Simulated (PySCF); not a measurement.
Run report: H6OF3 (charge +1), geometry relaxation

The run: geometry relaxation of H6OF3, charge +1, SMILES [OH3+].F.F.F. Method and program: PBE0-D3(BJ)/def2-SVPD geometry optimisation, gas phase (PySCF 2.14.0).

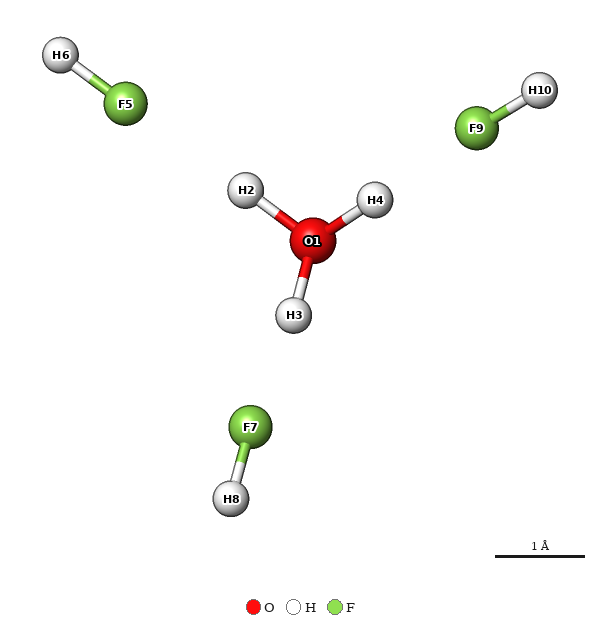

Fig. 1: The starting structure (ball-and-stick view, seen at a tilt; atoms are numbered from 1 in the order of the input).

**The input**
```
{"job": {"xc": "PBE0", "basis": "def2-SVPD", "d3": "d3bj", "grid": 2, "kind": "geom", "shake": 0.01}, "charge": 1, "multiplicity": 1, "parts": [{"atoms": "0-3", "charge": 1, "multiplicity": 1}, {"atoms": "4-5", "charge": 0, "multiplicity": 1}, {"atoms": "6-7", "charge": 0, "multiplicity": 1}, {"atoms": "8-9", "charge": 0, "multiplicity": 1}]}
O     -0.008462    -0.453655     0.378524
H      0.853681    -0.807017     0.598365
H      0.056879     0.250067    -0.345614
H     -0.384379     0.001139     1.175045
F      2.411655    -1.302145     0.990785
H      3.229442    -1.705978     1.186670
F      0.357545     1.491797    -1.434485
H      0.415658     2.110967    -2.147936
F     -0.962648     0.829844     2.557177
H     -1.385033     1.189349     3.300051
```

The first line tells a small driver script what to run in PySCF; the rest is the geometry in Å.

Machine: 1 CPU thread, shared host.

Launch command:
```bash
OMP_NUM_THREADS=1 python <driver script> task.json out
```

**Log**
```
step   0  E = -377.48264021  max force = 0.033433
step   1  E = -377.48649082  max force = 0.006702
step   2  E = -377.48728614  max force = 0.001314
step   3  E = -377.48807809  max force = 0.004160
step   4  E = -377.48846990  max force = 0.004911
step   5  E = -377.48872379  max force = 0.002144
step   6  E = -377.48876544  max force = 0.000441
step   7  E = -377.48878869  max force = 0.000942
step   8  E = -377.48884774  max force = 0.002127
step   9  E = -377.48887386  max force = 0.001214
step  10  E = -377.48888884  max force = 0.000434
optimisation converged
```

**Trajectory as extended XYZ (Å, eV, eV/Å), 10 of the 11 frames kept, from step=0 to step=10**
```
10
Properties=species:S:1:pos:R:3:forces:R:3 step=0 energy=-10271.82584
O    -0.0085   -0.4537    0.3785   -1.4176   1.7192  -0.6472
H     0.8537   -0.8070    0.5984    1.4332  -0.6106   0.2186
H     0.0569    0.2501   -0.3456    0.1047  -0.7135   0.3976
H    -0.3844    0.0011    1.1750   -0.0930  -0.2169   0.0622
F     2.4117   -1.3021    0.9908    0.2753  -0.0868   0.0725
H     3.2294   -1.7060    1.1867   -0.3573   0.1302  -0.0889
F     0.3575    1.4918   -1.4345    0.0755   0.5908  -0.6304
H     0.4157    2.1110   -2.1479   -0.1054  -0.7315   0.7793
F    -0.9627    0.8298    2.5572    0.0847  -0.0299  -0.1094
H    -1.3850    1.1893    3.3001   -0.0001  -0.0511  -0.0544
10
Properties=species:S:1:pos:R:3:forces:R:3 step=1 energy=-10271.93062
O     0.0348   -0.3470    0.4053    0.2481  -0.1995   0.2610
H     0.9173   -0.7411    0.6233   -0.0222  -0.1182   0.0069
H     0.1445    0.3218   -0.3049   -0.0739   0.3237  -0.3446
H    -0.3635    0.0571    1.2137   -0.1207   0.0568   0.0550
F     2.4327   -1.2408    1.0054   -0.0773   0.1281  -0.0057
H     3.1542   -1.8021    1.1541   -0.0050  -0.0678  -0.0107
F     0.4371    1.5481   -1.3910    0.0543  -0.1372   0.2699
H     0.2778    1.9812   -2.1916   -0.0583   0.0432  -0.1618
F    -0.9159    0.8454    2.5458    0.0865   0.0136  -0.0509
H    -1.4269    1.1320    3.2639   -0.0315  -0.0427  -0.0192
10
Properties=species:S:1:pos:R:3:forces:R:3 step=2 energy=-10271.95226
O     0.0535   -0.3256    0.4063    0.0434  -0.0135   0.0523
H     0.9264   -0.7437    0.6211   -0.0295   0.0023  -0.0085
H     0.1440    0.3432   -0.3203   -0.0127   0.0247  -0.0170
H    -0.3650    0.0686    1.2124    0.0010  -0.0019  -0.0281
F     2.4299   -1.2082    1.0094    0.0169   0.0676   0.0152
H     3.1230   -1.8099    1.1434   -0.0628  -0.0272  -0.0230
F     0.4432    1.5372   -1.3633    0.0321   0.0256   0.0305
H     0.2700    1.9534   -2.1748   -0.0279  -0.0632   0.0226
F    -0.8871    0.8573    2.5372    0.0605   0.0391  -0.0034
H    -1.4331    1.1080    3.2436   -0.0211  -0.0535  -0.0407
10
Properties=species:S:1:pos:R:3:forces:R:3 step=3 energy=-10271.97381
O     0.0710   -0.3038    0.4082   -0.2139   0.0606  -0.1713
H     0.9335   -0.7437    0.6186    0.0782   0.0933   0.0178
H     0.1423    0.3643   -0.3325    0.0932  -0.1438   0.2032
H    -0.3660    0.0806    1.2103    0.0827   0.0053   0.0154
F     2.4465   -1.1340    1.0255    0.0083  -0.0048   0.0043
H     3.0475   -1.8359    1.1166   -0.0607   0.0119  -0.0174
F     0.4743    1.5479   -1.3155   -0.0203   0.0844  -0.1283
H     0.2410    1.8866   -2.1506    0.0132  -0.0832   0.1207
F    -0.8202    0.8996    2.5328    0.0354   0.0174  -0.0138
H    -1.4540    1.0463    3.1942   -0.0161  -0.0410  -0.0306
10
Properties=species:S:1:pos:R:3:forces:R:3 step=4 energy=-10271.98447
O     0.0839   -0.2936    0.4200   -0.2526   0.0890  -0.2365
H     0.9516   -0.7227    0.6340    0.1209   0.0779   0.0300
H     0.1599    0.3804   -0.3170    0.0961  -0.1500   0.2134
H    -0.3502    0.0959    1.2223    0.0789   0.0330   0.0548
F     2.4493   -1.0886    1.0344    0.0160  -0.0541   0.0001
H     2.9797   -1.8490    1.0938   -0.0298   0.0288  -0.0056
F     0.4952    1.5640   -1.2884   -0.0529   0.0396  -0.1297
H     0.2158    1.8321   -2.1348    0.0332  -0.0376   0.0992
F    -0.7718    0.9316    2.5283   -0.0114  -0.0107  -0.0111
H    -1.4655    0.9890    3.1425    0.0015  -0.0158  -0.0147
10
Properties=species:S:1:pos:R:3:forces:R:3 step=6 energy=-10271.99251
O     0.0882   -0.2837    0.4345    0.0197   0.0227   0.0036
H     0.9721   -0.6843    0.6534    0.0145  -0.0111   0.0049
H     0.1867    0.3951   -0.2871   -0.0085   0.0023  -0.0092
H    -0.3183    0.1267    1.2439   -0.0046   0.0115   0.0137
F     2.4539   -1.0813    1.0403   -0.0076   0.0011   0.0006
H     2.9486   -1.8657    1.0813    0.0084  -0.0159  -0.0006
F     0.4924    1.5751   -1.2901   -0.0082  -0.0076   0.0021
H     0.2023    1.8076   -2.1407   -0.0008   0.0060  -0.0177
F    -0.7586    0.9459    2.5276    0.0015  -0.0041  -0.0069
H    -1.4775    0.9505    3.1146   -0.0143  -0.0048   0.0094
10
Properties=species:S:1:pos:R:3:forces:R:3 step=7 energy=-10271.99315
O     0.0934   -0.2777    0.4393    0.0484   0.0084   0.0446
H     0.9786   -0.6782    0.6565   -0.0150  -0.0073  -0.0014
H     0.1894    0.3971   -0.2851   -0.0135   0.0204  -0.0264
H    -0.3103    0.1357    1.2495   -0.0049  -0.0005  -0.0084
F     2.4566   -1.0867    1.0423   -0.0034   0.0035   0.0015
H     2.9502   -1.8719    1.0804    0.0041  -0.0142  -0.0015
F     0.4869    1.5763   -1.2965   -0.0022  -0.0088   0.0124
H     0.2024    1.8098   -2.1485   -0.0051   0.0049  -0.0236
F    -0.7628    0.9471    2.5313    0.0031   0.0000  -0.0027
H    -1.4834    0.9459    3.1164   -0.0115  -0.0064   0.0052
10
Properties=species:S:1:pos:R:3:forces:R:3 step=8 energy=-10271.99475
O     0.1176   -0.2490    0.4591    0.0880  -0.0235   0.1094
H     1.0045   -0.6529    0.6702   -0.0682   0.0146  -0.0128
H     0.2010    0.4117   -0.2776   -0.0125   0.0448  -0.0456
H    -0.2819    0.1714    1.2697    0.0019  -0.0211  -0.0454
F     2.4711   -1.0999    1.0520   -0.0029  -0.0002  -0.0009
H     2.9449   -1.8982    1.0730   -0.0028  -0.0030  -0.0012
F     0.4686    1.5811   -1.3169    0.0073  -0.0050   0.0198
H     0.1988    1.8084   -2.1753   -0.0104  -0.0019  -0.0217
F    -0.7718    0.9584    2.5478   -0.0025  -0.0025   0.0008
H    -1.5068    0.9186    3.1140    0.0020  -0.0022  -0.0024
10
Properties=species:S:1:pos:R:3:forces:R:3 step=9 energy=-10271.99546
O     0.1369   -0.2274    0.4733    0.0532  -0.0089   0.0624
H     1.0224   -0.6347    0.6814   -0.0515   0.0147  -0.0119
H     0.2100    0.4248   -0.2724   -0.0010   0.0280  -0.0207
H    -0.2651    0.1939    1.2820    0.0022  -0.0194  -0.0359
F     2.4790   -1.1083    1.0575    0.0054  -0.0031   0.0002
H     2.9392   -1.9148    1.0679   -0.0051   0.0011  -0.0008
F     0.4593    1.5861   -1.3293    0.0057  -0.0051   0.0151
H     0.1938    1.8027   -2.1918   -0.0089  -0.0066  -0.0102
F    -0.7775    0.9642    2.5576   -0.0054  -0.0019   0.0040
H    -1.5204    0.9009    3.1114    0.0052   0.0012  -0.0022
10
Properties=species:S:1:pos:R:3:forces:R:3 step=10 energy=-10271.99587
O     0.1524   -0.2070    0.4804    0.0098  -0.0096   0.0223
H     1.0346   -0.6188    0.6879   -0.0127   0.0086  -0.0033
H     0.2210    0.4424   -0.2689    0.0060   0.0116  -0.0075
H    -0.2551    0.2105    1.2875    0.0021  -0.0091  -0.0107
F     2.4872   -1.1128    1.0619   -0.0023  -0.0030  -0.0025
H     2.9318   -1.9280    1.0633   -0.0012   0.0017   0.0008
F     0.4540    1.5885   -1.3357    0.0069   0.0105  -0.0039
H     0.1871    1.7920   -2.2013   -0.0065  -0.0109   0.0019
F    -0.7815    0.9678    2.5646   -0.0058  -0.0042   0.0010
H    -1.5296    0.8880    3.1091    0.0036   0.0043   0.0020
```

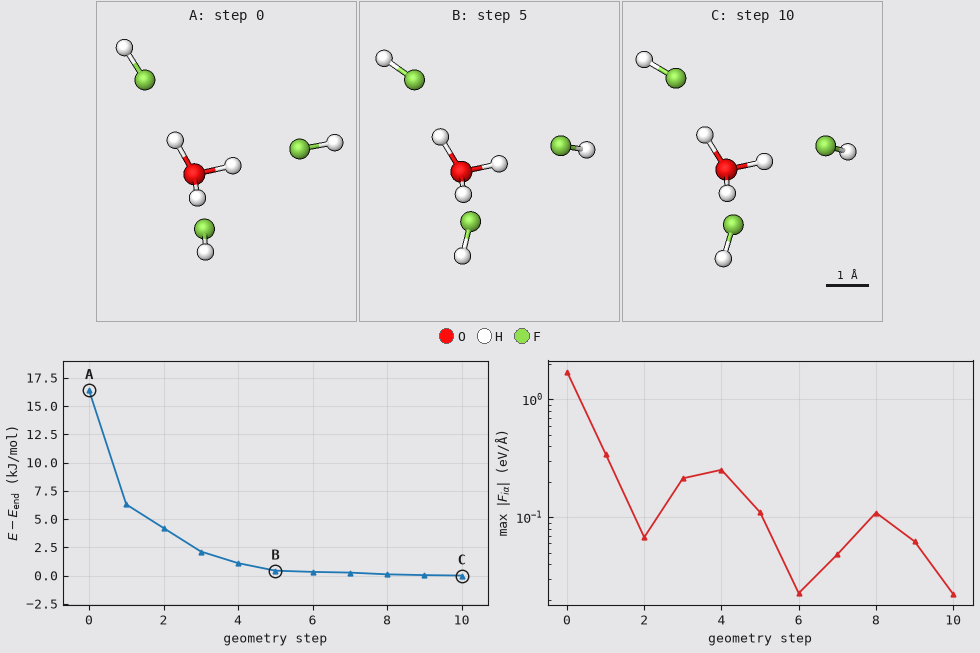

Fig. 2: Frames of the relaxation (ball-and-stick view, seen at a tilt) above the curves, on which the letters mark them (steps are counted from 0).

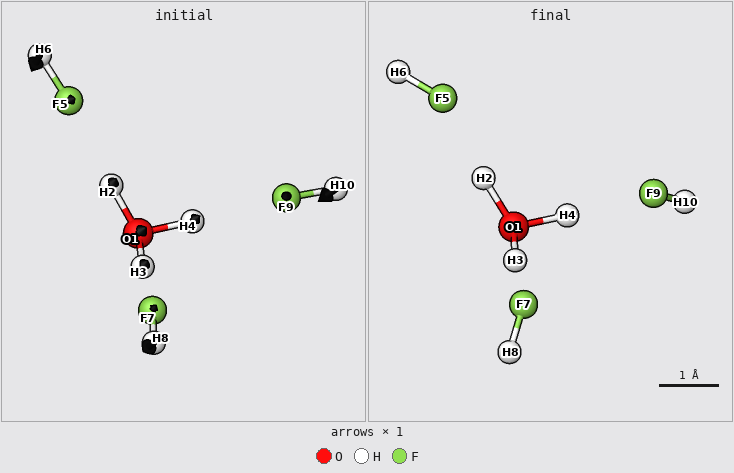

Fig. 3: Before (left) and after (right) the relaxation, at one scale (ball-and-stick view, seen at a tilt). The black arrows give the displacements, at true length. After 10 geometry steps the energy has fallen by 16.4 kJ/mol. Largest force component: 1.7 eV/Å at the start, 0.022 eV/Å at the end. The largest move after the best rigid fit is that of H10, 0.46 Å. Largest moves by element: H 0.46 Å, O 0.26 Å, F 0.17 Å. Distances before and after: O1–H2 0.957 → 0.995 Å, F7–H8 0.946 → 0.928 Å, O1–H3 1.012 → 0.994 Å, O1–H4 0.991 → 0.996 Å. Among the angles that change: H3–O1–H4 106.3° → 111.4°, H2–O1–H4 109.0° → 111.5°. (Atoms are counted from 1 in the order of the input.)

**Summary**

```tsv
quantity	value
outcome	converged
total energy	−377.488889 hartree
point group	C3v
wall time	67 s
peak memory	0.55 GiB
```

Hardware used: one thread of Arm Neoverse V2. The machine was shared with other jobs.
